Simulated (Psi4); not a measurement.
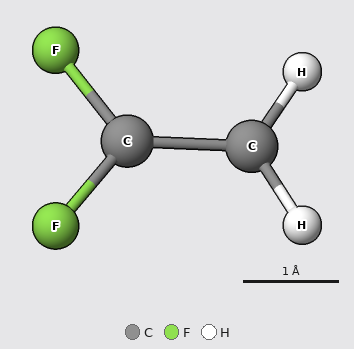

Figure 1. The input geometry (ball-and-stick view, seen at a tilt).

C$_{2}$H$_{2}$F$_{2}$: energy and gradient calculation

C$_{2}$H$_{2}$F$_{2}$, SMILES C=C(F)F, computed with PBE/def2-SVP, RKS (Psi4 1.11).

The geometry comes from this level: PBE0-D4/def2-TZVP.

The input (input.dat):
```
memory 1600 mb

molecule {
  0 1
  C     -0.115900     0.471000    -0.544400
  C      0.105000    -0.394600     0.420100
  F     -0.454900    -0.363600     1.607600
  F      0.919200    -1.422100     0.343000
  H      0.394200     0.360600    -1.488400
  H     -0.805600     1.284800    -0.384200
  units angstrom
  symmetry c1
}

set basis def2-SVP
set scf_type df
set guess sapgau

result = gradient("pbe")
```

Run as:
```bash
psi4 input.dat output.dat -n 1
```

Log:
```
Psi4 1.11 release

gradient() will perform analytic gradient computation.

   => Loading Basis Set <=

    Name: DEF2-SVP
    Role: ORBITAL
    Keyword: BASIS

         ---------------------------------------------------------
                                   SCF
                              RKS Reference
                        1 Threads,   1525 MiB Core
         ---------------------------------------------------------

  ==> Geometry <==

    Molecular point group: c1
    Full point group: C1

    Geometry (in Angstrom), charge = 0, multiplicity = 1:

       Center              X                  Y                   Z               Mass
    ------------   -----------------  -----------------  -----------------  -----------------
         C           -0.245180140724     0.960754260150    -1.070538722887    12.000000000000
         C           -0.024280140724     0.095154260150    -0.106038722887    12.000000000000
         F           -0.584180140724     0.126154260150     1.081461277113    18.998403162730
         F            0.789919859276    -0.932345739850    -0.183138722887    18.998403162730
         H            0.264919859276     0.850354260150    -2.014538722887     1.007825032230
         H           -0.934880140724     1.774554260150    -0.910338722887     1.007825032230

  Running in c1 symmetry.

  Rotational constants: A =      0.37017  B =      0.35082  C =      0.18012 [cm^-1]
  Rotational constants: A =  11097.35410  B =  10517.30964  C =   5399.77446 [MHz]
  Nuclear repulsion =  118.253191627133290

  Charge       = 0
  Multiplicity = 1
  Electrons    = 32
  Nalpha       = 16
  Nbeta        = 16

  ==> Algorithm <==

  SCF Algorithm Type is DF.
  DIIS enabled.
  MOM disabled.
  Fractional occupation disabled.
  Guess Type is SAPGAU.
  Energy threshold   = 1.00e-08
  Density threshold  = 1.00e-08
  Integral threshold = 1.00e-12

  ==> Primary Basis <==

  Basis Set: DEF2-SVP
    Blend: DEF2-SVP
    Number of shells: 30
    Number of basis functions: 66
    Number of Cartesian functions: 70
    Spherical Harmonics?: true
    Max angular momentum: 2

  ==> DFT Potential <==

   => LibXC <=

    Version 7.1.2

   => Composite Functional: PBE <=

    PBE GGA Exchange-Correlation Functional

    Deriv               =              1
    GGA                 =           TRUE
    Meta                =          FALSE

    Exchange Hybrid     =          FALSE
    MP2 Hybrid          =          FALSE

   => Exchange Functionals <=

    1.0000     XC_GGA_X_PBE

   => Correlation Functionals <=

    1.0000     XC_GGA_C_PBE

   => LibXC Density Thresholds  <==

    XC_GGA_C_PBE:  1.00E-12
    XC_GGA_X_PBE:  1.00E-15

   => Molecular Quadrature <=

    Radial Scheme          =       TREUTLER
    Pruning Scheme         =           NONE
    Nuclear Scheme         =       TREUTLER

    Blocking Scheme        =         OCTREE
    BS radius alpha        =              1
    Pruning alpha          =              1
    Radial Points          =             75
    Spherical Points       =            302
    Total Points           =         129866
    Total Blocks           =           1049
    Max Points             =            256
    Max Functions          =             66
    Weights Tolerance      =       1.00E-15

   => Loading Basis Set <=

    Name: (DEF2-SVP AUX)
    Role: JKFIT
    Keyword: DF_BASIS_SCF

   => Loading Basis Set <=

    Name: SAP_HELFEM_LARGE
    Role: ORBITAL
    Keyword: SAPGAU_BASIS

  ==> Integral Setup <==

  DFHelper Memory: AOs need 0.013 GiB; user supplied 0.909 GiB.
  SCF_SUBTYPE=INCORE selected. In-core MEM_DF algorithm will be used.
  Using in-core AOs.

  ==> MemDFJK: Density-Fitted J/K Matrices <==

    J tasked:                   Yes
    K tasked:                    No
    wK tasked:                   No
    Memory [MiB]:               930
    Algorithm:                 Core
    Schwarz Cutoff:           1E-12
    Mask sparsity (%):       0.2296
    Fitting Condition:        1E-10

   => Auxiliary Basis Set <=

  Basis Set: (DEF2-SVP AUX)
    Blend: DEF2-UNIVERSAL-JKFIT
    Number of shells: 112
    Number of basis functions: 340
    Number of Cartesian functions: 404
    Spherical Harmonics?: true
    Max angular momentum: 4

  Cached 100.0% of DFT collocation blocks in 0.209 [GiB].

  Minimum eigenvalue in the overlap matrix is 2.5144789447E-03.
  Reciprocal condition number of the overlap matrix is 5.3451092054E-04.
    Using symmetric orthogonalization.

  ==> Pre-Iterations <==

   -------------------------------------------------------
    Irrep   Nso     Nmo     Nalpha   Nbeta   Ndocc  Nsocc
   -------------------------------------------------------
     A         66      66      16      16      16       0
   -------------------------------------------------------
    Total      66      66      16      16      16       0
   -------------------------------------------------------

  ==> Iterations <==

                           Total Energy        Delta E     RMS |[F,P]|

   @DF-RKS iter   1:  -276.30277132771931   -2.76303e+02   1.08229e-02 ADIIS/DIIS
   @DF-RKS iter   2:  -276.19271370257042    1.10058e-01   1.26723e-02 ADIIS/DIIS
   @DF-RKS iter   3:  -276.56414824502451   -3.71435e-01   2.16693e-03 ADIIS/DIIS
   @DF-RKS iter   4:  -276.56972447669438   -5.57623e-03   7.27736e-04 ADIIS/DIIS
   @DF-RKS iter   5:  -276.57043249968666   -7.08023e-04   1.49558e-04 ADIIS/DIIS
   @DF-RKS iter   6:  -276.57047626152723   -4.37618e-05   8.47001e-05 DIIS
   @DF-RKS iter   7:  -276.57049209010694   -1.58286e-05   4.01876e-06 DIIS
   @DF-RKS iter   8:  -276.57049212687872   -3.67718e-08   4.29083e-07 DIIS
   @DF-RKS iter   9:  -276.57049212731010   -4.31385e-10   5.57501e-08 DIIS
   @DF-RKS iter  10:  -276.57049212731630   -6.19593e-12   1.65882e-08 DIIS
   @DF-RKS iter  11:  -276.57049212731653   -2.27374e-13   8.23581e-09 DIIS
  Energy and wave function converged.

  ==> Post-Iterations <==

   Electrons on quadrature grid:
      Ntotal   =   31.9999927211 ; deviation = -7.279e-06

    Orbital Energies [Eh]
    ---------------------

    Doubly Occupied:

       1A    -24.301143     2A    -24.300993     3A    -10.054568
       4A     -9.898364     5A     -1.175447     6A     -1.111312
       7A     -0.702556     8A     -0.573183     9A     -0.522541
      10A     -0.464952    11A     -0.462418    12A     -0.392725
      13A     -0.382326    14A     -0.375632    15A     -0.351725
      16A     -0.229613

    Virtual:

      17A     -0.008524    18A      0.071471    19A      0.073050
      20A      0.119121    21A      0.185909    22A      0.274392
      23A      0.355702    24A      0.426911    25A      0.448975
      26A      0.459481    27A      0.495710    28A      0.516026
      29A      0.607579    30A      0.633105    31A      0.719574
      32A      0.760559    33A      1.043968    34A      1.059962
      35A      1.132903    36A      1.140321    37A      1.143602
      38A      1.284513    39A      1.327600    40A      1.366932
      41A      1.500686    42A      1.543129    43A      1.561172
      44A      1.616946    45A      1.699078    46A      1.704898
      47A      1.797612    48A      1.847597    49A      1.898774
      50A      2.136858    51A      2.180454    52A      2.245049
      53A      2.298396    54A      2.555619    55A      2.796744
      56A      2.830708    57A      2.925845    58A      2.933945
      59A      2.951462    60A      2.969772    61A      3.182041
      62A      3.210552    63A      3.252569    64A      3.547850
      65A      3.686900    66A      3.861655

    Final Occupation by Irrep:
              A
    DOCC [    16 ]
    NA   [    16 ]
    NB   [    16 ]

  @DF-RKS Final Energy:  -276.57049212731653

   => Energetics <=

    Nuclear Repulsion Energy =            118.2531916271332904
    One-Electron Energy =                -616.0774772721661066
    Two-Electron Energy =                 253.4429009412598930
    DFT Exchange-Correlation Energy =     -32.1891074235435966
    Empirical Dispersion Energy =           0.0000000000000000
    VV10 Nonlocal Energy =                  0.0000000000000000
    Total Energy =                       -276.5704921273165269

Computation Completed

Properties will be evaluated at   0.000000,   0.000000,   0.000000 [a0]

Properties computed using the SCF density matrix

 Multipole Moments:

 ------------------------------------------------------------------------------------
     Multipole            Electronic (a.u.)      Nuclear  (a.u.)        Total (a.u.)
 ------------------------------------------------------------------------------------

 L = 1.  Multiply by 2.5417464519 to convert [e a0] to [Debye]
 Dipole X            :          0.7665929           -0.8221528           -0.0555599
 Dipole Y            :         -3.0036769            3.2212958            0.2176189
 Dipole Z            :          3.3469083           -3.5894198           -0.2425115
 Magnitude           :                                                    0.3305400

 ------------------------------------------------------------------------------------

	total time  =          3 seconds =       0.05 minutes

         ------------------------------------------------------------
                                   SCF GRAD
         ------------------------------------------------------------

  ==> Geometry <==

    Molecular point group: c1
    Full point group: C1

    Geometry (in Angstrom), charge = 0, multiplicity = 1:

       Center              X                  Y                   Z               Mass
    ------------   -----------------  -----------------  -----------------  -----------------
         C           -0.245180140724     0.960754260150    -1.070538722887    12.000000000000
         C           -0.024280140724     0.095154260150    -0.106038722887    12.000000000000
         F           -0.584180140724     0.126154260150     1.081461277113    18.998403162730
         F            0.789919859276    -0.932345739850    -0.183138722887    18.998403162730
         H            0.264919859276     0.850354260150    -2.014538722887     1.007825032230
         H           -0.934880140724     1.774554260150    -0.910338722887     1.007825032230

  Nuclear repulsion =  118.253191627133276

  ==> Basis Set <==

  Basis Set: DEF2-SVP
    Blend: DEF2-SVP
    Number of shells: 30
    Number of basis functions: 66
    Number of Cartesian functions: 70
    Spherical Harmonics?: true
    Max angular momentum: 2

  ==> DFJKGrad: Density-Fitted SCF Gradients <==

    Gradient:                    1
    J tasked:                  Yes
    K tasked:                   No
    wK tasked:                  No
    Integrals threads:           1
    Memory [MiB]:             1144
    Schwarz Cutoff:          1E-12
    Fitting Condition:       1E-10

   => Auxiliary Basis Set <=

  Basis Set: (DEF2-SVP AUX)
    Blend: DEF2-UNIVERSAL-JKFIT
    Number of shells: 112
    Number of basis functions: 340
    Number of Cartesian functions: 404
    Spherical Harmonics?: true
    Max angular momentum: 4

  ==> DFT Potential <==

   => LibXC <=

    Version 7.1.2

   => Composite Functional: PBE <=

    PBE GGA Exchange-Correlation Functional

    Deriv               =              1
    GGA                 =           TRUE
    Meta                =          FALSE

    Exchange Hybrid     =          FALSE
    MP2 Hybrid          =          FALSE

   => Exchange Functionals <=

    1.0000     XC_GGA_X_PBE

   => Correlation Functionals <=

    1.0000     XC_GGA_C_PBE

   => LibXC Density Thresholds  <==

    XC_GGA_C_PBE:  1.00E-12
    XC_GGA_X_PBE:  1.00E-15

   => Molecular Quadrature <=

    Radial Scheme          =       TREUTLER
    Pruning Scheme         =           NONE
    Nuclear Scheme         =       TREUTLER

    Blocking Scheme        =         OCTREE
    BS radius alpha        =              1
    Pruning alpha          =              1
    Radial Points          =             75
    Spherical Points       =            302
    Total Points           =         129866
    Total Blocks           =           1049
    Max Points             =            256
    Max Functions          =             66
    Weights Tolerance      =       1.00E-15

  -Total Gradient:
     Atom            X                  Y                   Z
    ------   -----------------  -----------------  -----------------
       1        0.002554410436    -0.009953575239     0.011067583005
       2       -0.002373488783     0.009298817338    -0.010362751727
       3        0.006532476226    -0.001453380139    -0.012021061898
       4       -0.008801975923     0.010353579235     0.002099279048
       5       -0.005605179025     0.000903821850     0.010889269352
       6        0.007751153055    -0.009375809446    -0.001418979866

	total time  =          1 seconds =       0.02 minutes

    Psi4 run time: 0:00:03.98
```

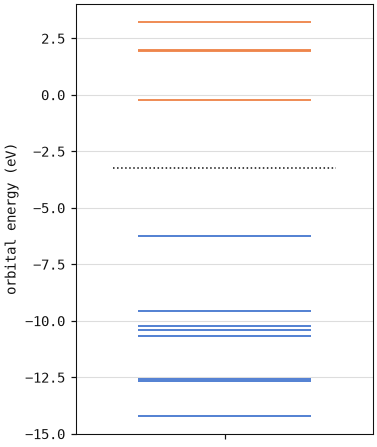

Figure 2. Orbital energies near the frontier; the dotted line parts filled from empty levels, and levels within 0.02 eV of each other stand side by side. Highest filled −6.25 eV, lowest empty −0.23 eV, 6.02 eV apart.

Key numbers:

| quantity | value |
| --- | --- |
| outcome | converged |
| total energy | −276.570492 hartree |
| basis functions | 66 |
| largest force | 0.777 eV/Å |
| HOMO | −6.25 eV |
| LUMO | −0.23 eV |
| dipole moment | 0.84 D |
| hardware | 1 thread of Intel Xeon (Sapphire Rapids), 16 GiB of memory available, shared host |
| wall time | 5.1 s |
| peak memory | 0.43 GiB |
